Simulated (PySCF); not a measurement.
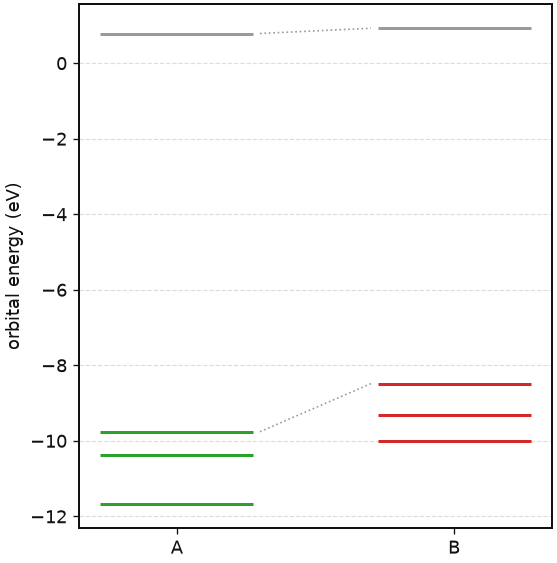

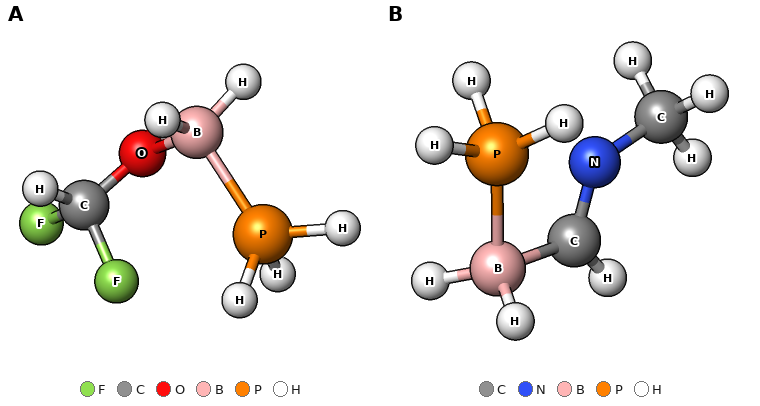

Related molecules: A is CH₆BF₂OP, SMILES FC(F)O[BH2-][PH3+]; B is C₂H₉BNP, SMILES C/N=C/[BH2-][PH3+]. Frontier orbital energies, CAM-B3LYP/def2-SVPD with PySCF 2.14.0, at a GFN2-xTB geometry (no frequency check); drawn are at most three filled levels and, in grey, the LUMO with any level within 0.03 eV of it; dotted lines join the HOMOs and the LUMOs.

Q: What does the change do to the frontier levels?

A: From A to B the HOMO rises by 1.27 eV and the LUMO rises by 0.14 eV, so the separation goes from 10.54 to 9.41 eV.

Caveats, for all or some of the runs: empty levels above zero depend strongly on the basis; one conformer of a flexible molecule; the tight-binding geometry is rougher than a DFT one and adds to the error.

Cost: of two timed runs behind this (TDDFT CAM-B3LYP/def2-SVPD; inputs of 12 to 14 atoms), the shorter took 39 s of wall time and the longer 54 s, on one thread of Arm Neoverse N1. The hosts were shared with other jobs, which can slow a run.
